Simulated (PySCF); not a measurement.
## Electronic structure of B2H8OSi2 in real space

```yaml
atoms:
  - { symbol: B, position_ang: [-1.8501, 0.4472, 0.9239] }
  - { symbol: B, position_ang: [-1.7900, -0.6550, -0.2257] }
  - { symbol: Si, position_ang: [-0.0210, -1.0809, -0.9739] }
  - { symbol: O, position_ang: [1.1982, -0.3215, -0.1849] }
  - { symbol: Si, position_ang: [1.9169, 0.8299, 0.6840] }
  - { symbol: H, position_ang: [-1.9458, 1.5982, 0.7011] }
  - { symbol: H, position_ang: [-1.7534, 0.1909, 2.0677] }
  - { symbol: H, position_ang: [-2.6771, -1.2548, -0.7069] }
  - { symbol: H, position_ang: [0.1636, -0.6638, -2.3784] }
  - { symbol: H, position_ang: [0.4111, -2.4878, -0.8827] }
  - { symbol: H, position_ang: [3.1589, 0.2238, 1.1564] }
  - { symbol: H, position_ang: [1.0302, 1.1988, 1.7893] }
  - { symbol: H, position_ang: [2.1540, 1.9755, -0.1951] }
```

Geometry: GFN2-xTB.

These are results of PBE0/pcSseg-1, SCF density, gas phase, non-relativistic in PySCF 2.14.0, not measurements.

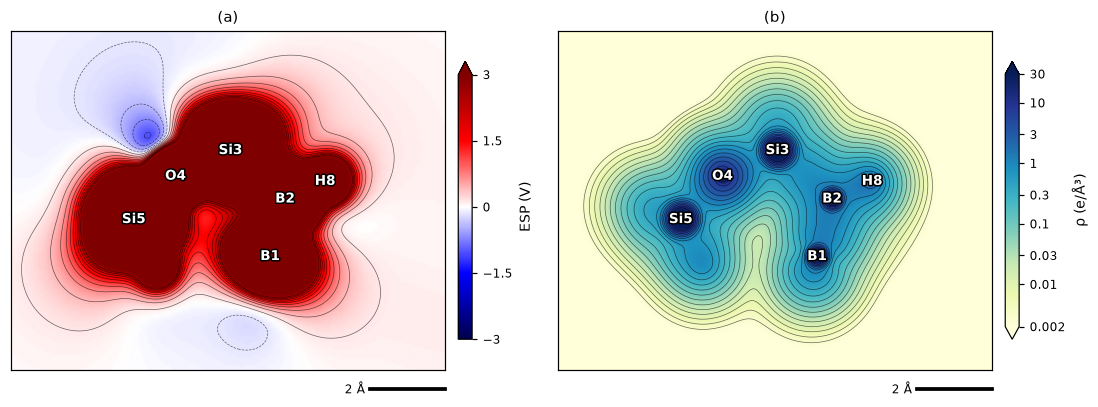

Figure 1. (a) molecular electrostatic potential; (b) total electron density on the plane of atoms B1, B2 and H8.

Read the bonding off the picture.

Answer.
- The section cuts through B, Si, O and H sites.
- B–B (1.59 Å): ρ is about 1.2 e/Å³ halfway.
- Si–O (1.61 Å): ρ is about 1.2 e/Å³ halfway.
- Si–B (1.97 Å): ρ is about 0.83 e/Å³ halfway.
- B–H (1.17 Å): ρ at the midpoint is about 1.3 e/Å³.
- In this plane, outside the dense part of the molecule, the potential is most negative (−1.0 V) near O4.

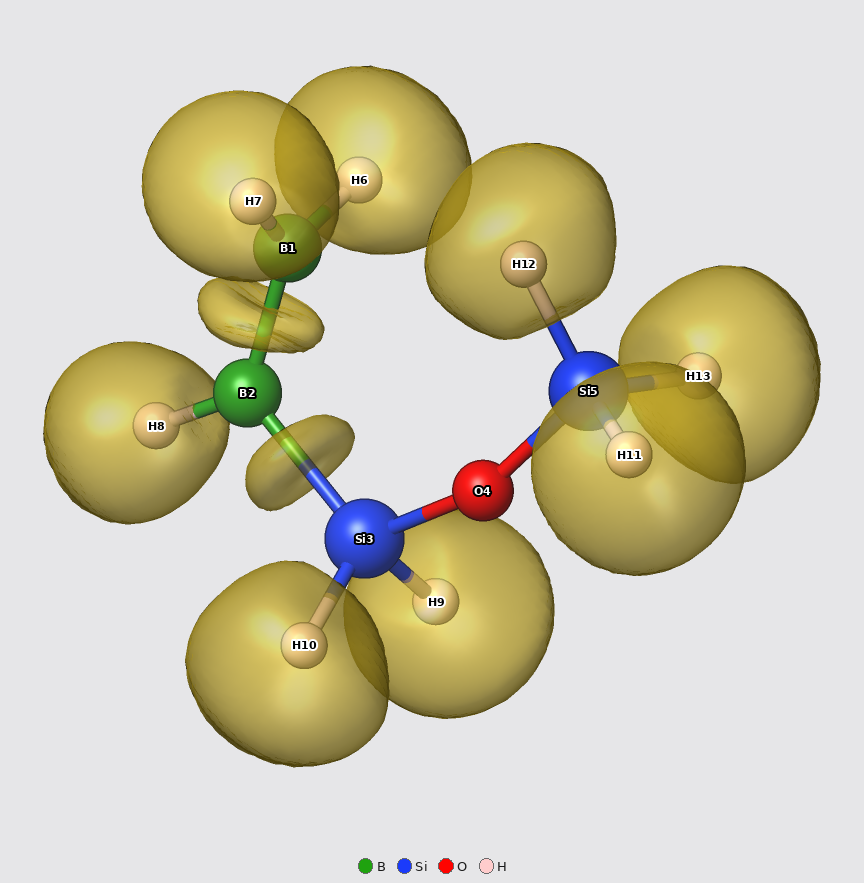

Figure 2. Isosurface of the electron localisation function at 0.9 (yellow), seen at a tilt. Core shells and regions of very low density are left out.

What do the ELF domains correspond to?

Answer. The surface consists of one region between bonded B–B atoms (shared pairs), one region between bonded B–Si atoms (shared pairs) and eight regions around hydrogen nuclei. Along the contacts the grid gives the following. B–B (1.59 Å): the ELF peaks at about 1 between the atoms (localised, covalent bonding). Si–O (1.61 Å): the ELF peaks at about 0.85 between the atoms, as expected for a short, strongly polar bond.

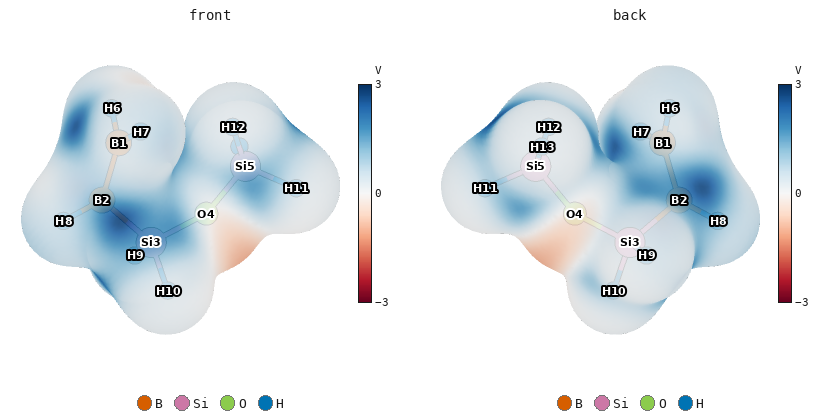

Figure 3. The electrostatic potential painted on the density surface at 0.004 e/bohr³, seen from the front and from behind; red is negative and blue positive.

Describe the electrostatic potential map.

Answer. The most negative region (about −0.9 V, or −21 kcal/mol for a unit charge) lies over O4, the most positive (about +2.6 V, or +60 kcal/mol for a unit charge) over B1, B2 and Si5.

What dipole moment does the calculation give?

Answer. Its dipole moment is 0.82 D.

Run time: the PBE0/pcSseg-1 NMR shielding run behind this (13 atoms in its input) took 20 s of wall time on one thread of Arm Neoverse V1, with a peak memory of 0.68 GiB. The host was shared with other jobs.
